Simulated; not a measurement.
A series of calculations on CH$_{4}$FOSi

## 1. Relaxation

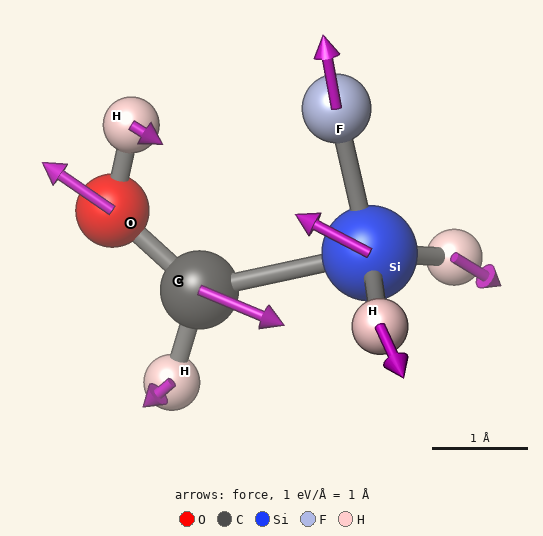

Starting geometry of CH$_{4}$FOSi (charge +1) with the computed forces as purple arrows. A ball-and-stick model, seen at a tilt.

The run was meant to prepare an end point of a later path (torsion) calculation, from a guessed geometry; whether the relaxed structure still is that end point isn't judged here.

These are results of RKS PBE0/def2-SVP, not measurements. Set-up: no spin polarisation; force threshold 0.015 eV/Å; at most 40 steps.

> What follows when this structure is relaxed?

It isn't relaxed: the largest force vector, on the C atom, is 0.99 eV/Å. The final displacements follow the starting forces only in part (cosine between the two patterns 0.34). The energy falls by 10.8 kJ/mol in 7 geometry steps. The largest force component goes from 0.8 to 0.0048 eV/Å. The atom that moves furthest after the best rigid fit is an H atom (0.18 Å). Largest moves by element: H 0.18 Å, F 0.16 Å, Si 0.06 Å, C 0.05 Å, O 0.04 Å. Some distances before and after: H–Si 1.447 → 1.476 Å, F–Si 1.604 → 1.630 Å, C–O 1.240 → 1.252 Å, C–H 1.095 → 1.105 Å. Bond angles that change, for instance: H–Si–H 127.0° → 119.7°, Si–C–H 123.5° → 129.7°, O–C–Si 123.2° → 117.2°.

## 2. Relaxation

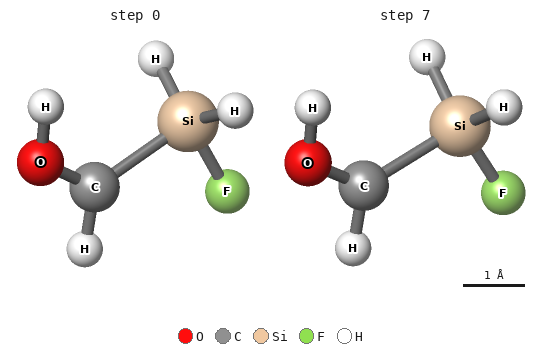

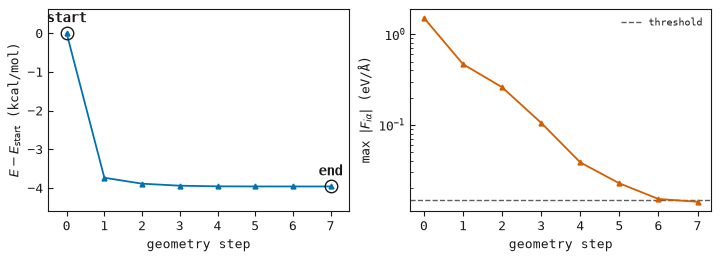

First and last geometry of a relaxation of CH4FOSi (charge +1), with the history of the run. The picture is a ball-and-stick view, seen at a tilt.

The run was meant to prepare an end point of a later path (torsion) calculation, from a guessed geometry; whether the relaxed structure still is that end point isn't judged here.

Computed with RKS PBE0/def2-SVP. Set-up: no spin polarisation; force threshold 0.015 eV/Å; at most 40 steps.

Q: Read the history and describe the run.

A: It converged. The atom that moves furthest after the best rigid fit is the F atom (0.12 Å). Largest moves by element: F 0.12 Å, Si 0.10 Å, H 0.06 Å, O 0.05 Å, C 0.03 Å. Near-neighbour distances that change, for instance: H–Si 1.446 → 1.480 Å, C–O 1.240 → 1.255 Å, C–H 1.095 → 1.107 Å, H–O 0.991 → 0.981 Å. Bond angles that change, for instance: H–Si–H 127.0° → 117.2°, C–Si–F 94.0° → 100.9°, O–C–Si 123.2° → 128.9°. After 7 geometry steps the energy has fallen by 3.96 kcal/mol. The largest force component goes from 1.5 to 0.014 eV/Å. Cost: 16 s on 1 thread of Intel(R) Xeon(R) Platinum 8559C (Emerald Rapids), on a shared host, peak memory 0.16 GiB.

```
step  E − E(0), kcal/mol  largest force component, eV/Å
   0                0.00                         1.5161
   1               -3.73                         0.4682
   2               -3.89                         0.2605
   3               -3.94                         0.1054
   4               -3.96                         0.0386
   5               -3.96                         0.0227
   6               -3.96                         0.0153
   7               -3.96                         0.0142
```

## 3. Path

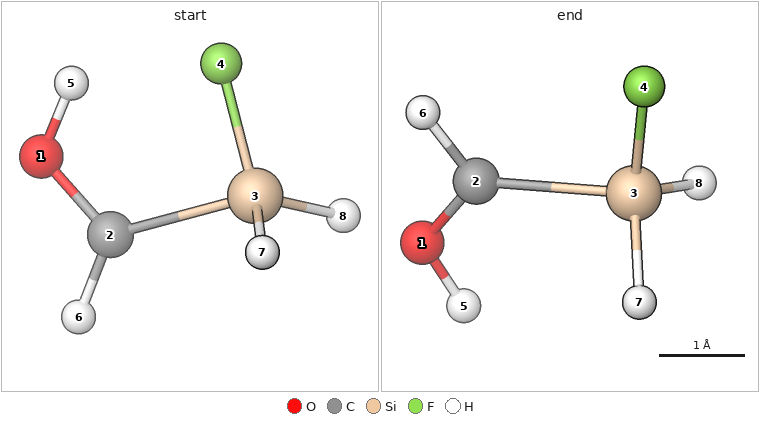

The two relaxed end points of a path for CH4FOSi (charge +1). Style: ball-and-stick. Shown at a tilt.

All numbers below come from RKS PBE0/def2-SVP.

Set-up: 9 movable images; climbing image; force threshold 0.05 eV/Å; iteration limit 54.

Start:
```xyz
8

O    -0.7327    1.5201   -0.3024
C     0.0592    0.8979    0.4408
Si    0.3581   -0.9921    0.0461
F    -0.6629   -0.9584   -1.2237
H    -1.1090    0.9372   -1.0138
H     0.4886    1.5287    1.2394
H     1.7672   -1.1525   -0.3634
H    -0.1686   -1.7808    1.1771
```

End:
```xyz
8

O    -0.1643    1.7490    0.5857
C    -0.3921    0.8065   -0.2112
Si    0.2417   -1.0513   -0.1362
F    -0.4677   -1.6655   -1.4307
H     0.4053    1.5414    1.3572
H    -1.0419    1.1346   -1.0458
H     1.7126   -0.9403   -0.2598
H    -0.2935   -1.5744    1.1408
```

> What barrier does the band find between them, and by what path?

The highest point, image 5, lies 27.1 kJ/mol above the start and 3.7 kJ/mol above the end; the end is at +23.4 kJ/mol relative to the start. The motion is a rotation about the C2–Si3 bond by about 180°. No bond forms or breaks between the ends. Bond angles that change up to the highest image, for instance: O1–C2–Si3 117.2° → 125.6°, Si3–C2–H6 129.7° → 123.3°. The band converged in 13 iterations, with a climbing image at the top.

Energies of the converged images:

| image | path (Å) | E (kJ/mol) |
| --- | --- | --- |
| 0 | 0.00 | 0.0 |
| 1 | 0.49 | 4.2 |
| 2 | 0.98 | 13.1 |
| 3 | 1.47 | 21.1 |
| 4 | 1.95 | 25.8 |
| 5 | 2.44 | 27.1 |
| 6 | 2.99 | 26.0 |
| 7 | 3.54 | 24.5 |
| 8 | 4.10 | 23.4 |
| 9 | 4.65 | 23.2 |
| 10 | 5.20 | 23.4 |

The geometry at the top of the path:

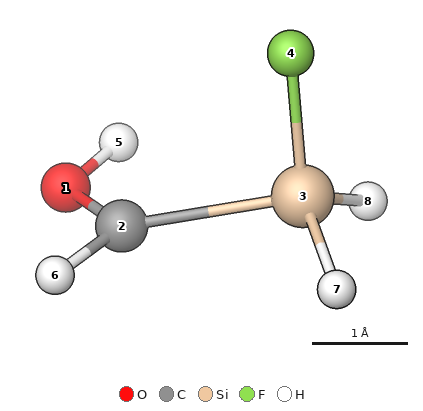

Cost: 3.2 min on 1 thread of Intel(R) Xeon(R) Platinum 8559C (Emerald Rapids), on a shared host, peak memory 0.17 GiB.
